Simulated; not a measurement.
A series of calculations on C2H7FSi

### Relaxation

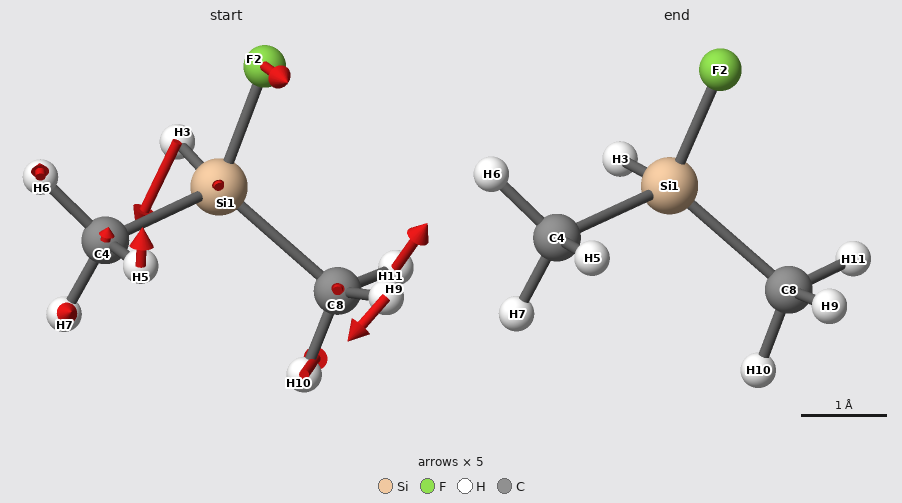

The structure of C$_{2}$H$_{7}$FSi before (left) and after (right) a relaxation, at one scale. The red arrows give the displacements, magnified 5 times.

The picture is a ball-and-stick view, seen from a free direction.

The run was meant to prepare an end point of a later path (reaction) calculation, from a guessed geometry; whether the relaxed structure still is that end point isn't judged here.

The calculation used an electronic-structure code, RHF/6-31G*. (no spin polarisation; force threshold 0.03 eV/Å; at most 50 steps)

Question: What changed between the two?

Answer: The atom that moves furthest after the best rigid fit is H3 (0.24 Å). By element the largest moves are H 0.24 Å, F 0.14 Å, C 0.04 Å, Si 0.02 Å. Some distances before and after: Si1–H3 1.445 → 1.475 Å, Si1–F2 1.585 → 1.604 Å. Bond angles that change, for instance: F2–Si1–H3 91.7° → 106.9°, H3–Si1–C4 114.1° → 110.4°, F2–Si1–C4 111.9° → 108.4°. Over 5 geometry steps the energy falls by 24.1 kJ/mol. The largest force component goes from 1.3 to 0.0079 eV/Å.

Limits of the set-up: Hartree-Fock leaves out electron correlation.

### Relaxation

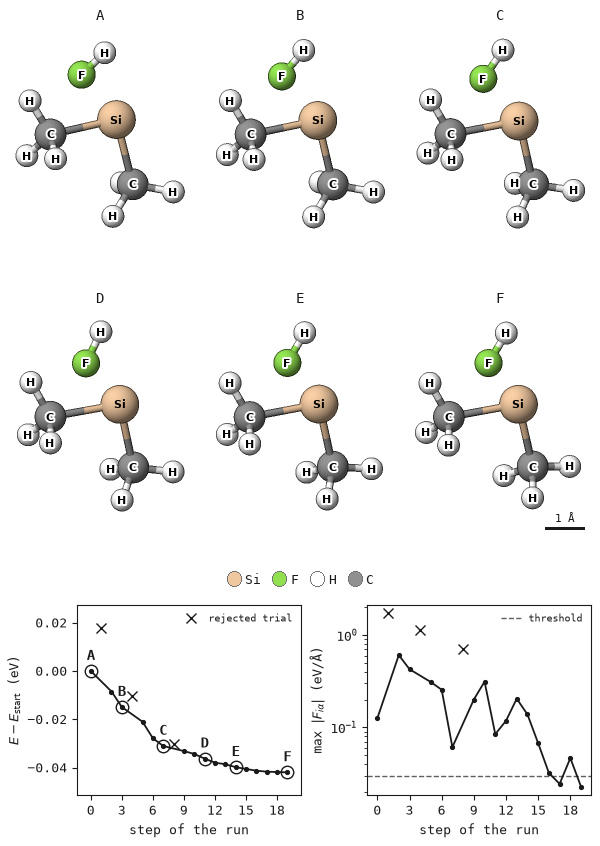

Frames of a relaxation of C2H7FSi, marked on the history of the run. The picture is a ball-and-stick view, seen from a free direction.

The run was meant to prepare an end point of a later path (reaction) calculation, from a guessed geometry; whether the relaxed structure still is that end point isn't judged here.

Level of theory: RHF/6-31G*.

Input
```yaml
crystal:
  periodic: [false, false, false]
  atoms:
    - { symbol: Si, position_ang: [0.239394, 0.003854, -1.018236] }
    - { symbol: F, position_ang: [1.352303, 0.015372, 1.539193] }
    - { symbol: H, position_ang: [2.046445, 0.023781, 0.939335] }
    - { symbol: C, position_ang: [-0.977248, 1.45469, -0.715272] }
    - { symbol: H, position_ang: [-2.021711, 1.202475, -0.876886] }
    - { symbol: H, position_ang: [-0.874331, 1.74682, 0.331871] }
    - { symbol: H, position_ang: [-0.728572, 2.331018, -1.30689] }
    - { symbol: C, position_ang: [-0.933294, -1.472372, -0.717143] }
    - { symbol: H, position_ang: [-1.558456, -1.339546, 0.162876] }
    - { symbol: H, position_ang: [-1.60898, -1.546542, -1.572528] }
    - { symbol: H, position_ang: [-0.41105, -2.41965, -0.636719] }
basis:
  gaussian: { orbitals: "6-31G*" }
hamiltonian:
  xc: hf
relax:
  f_tol: 0.03
  max_steps: 50
```

Run as
```bash
dft run input.yaml --threads 1 --pin off --max-ram 2048MiB --backend cpu --events-out ev --progress --plain --runs-dir out
```

Describe the path.

After 16 accepted moves (19 points after the start) the energy has fallen by 0.042 eV. Largest force component: 0.13 eV/Å at the start, 0.023 eV/Å at the end. The line search rejected the trial steps at points 1, 4, 8 of the run, counted from 0. The forces were under the threshold at step 17 (counted from 0), but the run went on from there. H6 moves most after the best rigid fit: 0.60 Å. Largest moves by element: H 0.60 Å, F 0.37 Å, Si 0.17 Å, C 0.09 Å. Near-neighbour distances that change, for instance: Si1–F2 2.789 → 2.585 Å, Si1–C8 1.909 → 1.918 Å, C4–H5 1.087 → 1.093 Å. Among the angles between lasting bonds that change: Si1–C4–H5 114.3° → 108.7°, Si1–C4–H6 107.1° → 112.6°. Among other motions, groups turn about Si1–C4 by about 40°. Cost: 26 s on 1 thread of Arm Neoverse V2, on a shared host, peak memory 0.14 GiB. From step 0 to 3: H3 moves most (0.11 Å), energy −0.015 eV. From step 3 to 7: F2 moves most (0.17 Å), energy −0.016 eV. From step 7 to 11: H6 moves most (0.16 Å), energy −0.005 eV. From step 11 to 14: H atoms move most (0.15 Å), energy −0.004 eV. From step 14 to 19: H5 moves most (0.15 Å), energy −0.002 eV.

| step | E − E(0), eV | largest force component, eV/Å | note |
| --- | --- | --- | --- |
| 0 | 0.0000 | 0.1258 |  |
| 1 | 0.0179 | 1.7191 | rejected |
| 2 | -0.0085 | 0.6079 |  |
| 3 | -0.0149 | 0.4278 |  |
| 4 | -0.0104 | 1.1287 | rejected |
| 5 | -0.0210 | 0.3095 |  |
| 6 | -0.0279 | 0.2563 |  |
| 7 | -0.0310 | 0.0612 |  |
| 8 | -0.0301 | 0.6992 | rejected |
| 9 | -0.0332 | 0.2006 |  |
| 10 | -0.0344 | 0.3134 |  |
| 11 | -0.0363 | 0.0846 |  |
| 12 | -0.0380 | 0.1181 |  |
| 13 | -0.0386 | 0.2049 |  |
| 14 | -0.0398 | 0.1383 |  |
| 15 | -0.0406 | 0.0675 |  |
| 16 | -0.0413 | 0.0321 |  |
| 17 | -0.0417 | 0.0245 |  |
| 18 | -0.0418 | 0.0466 |  |
| 19 | -0.0420 | 0.0228 |  |

Limits of the set-up: the start holds two separate molecules, 2.7 Å apart at their closest, whose relative position is a soft coordinate and is computed without a dispersion correction; Hartree-Fock leaves out electron correlation.

### Path

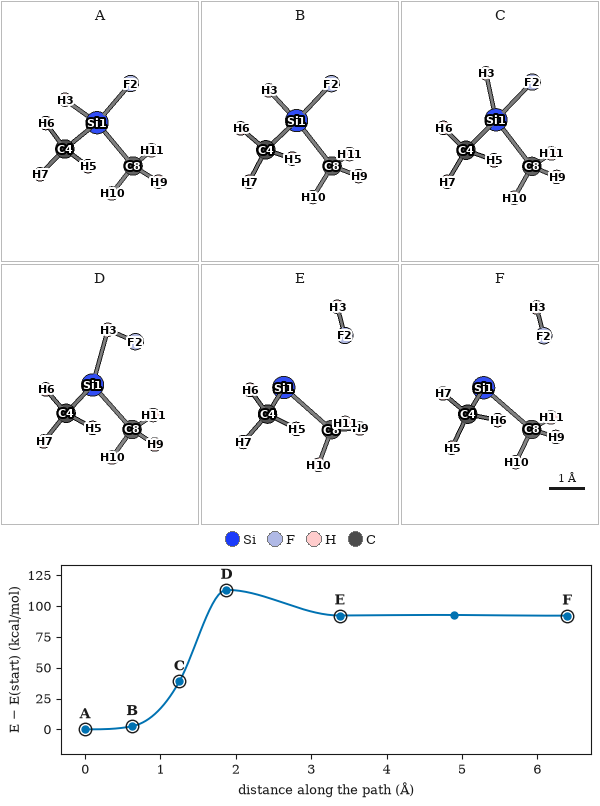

NEB run on C$_{2}$H$_{7}$FSi. Images are numbered from 0 (start) to 6 (end). Frames A to F are images 0, 1, 2, 3, 4, 6. A ball-and-stick model, seen from a free direction.

All numbers below come from an electronic-structure code, RHF/6-31G*. Run with 5 movable images; climbing image; force threshold 0.03 eV/Å; iteration limit 60; starting path through a guess of the saddle point.

Read off the barrier and say what moves.

Answer. The path has more than one stage, and so few images may leave a stage unresolved. Breaking: Si1–F2 (1.60 → 1.93 at the top → 2.58 Å), Si1–H3 (1.48 → 1.66 at the top → 2.91 Å). Forming: F2–H3 (2.47 → 1.15 at the top → 0.92 Å). Forward barrier 113.1 kcal/mol, backward barrier 20.9 kcal/mol, with image 3 at the top; the reaction energy is +92.2 kcal/mol. The band converged in 19 iterations. The largest component of the band force went from 5.6 to 0.021 eV/Å. The climbing image converged on the top of the path. Its vibrational analysis gives one imaginary mode (1762i cm⁻¹), as a transition state must have.

Limits of the set-up: Hartree-Fock leaves out electron correlation.
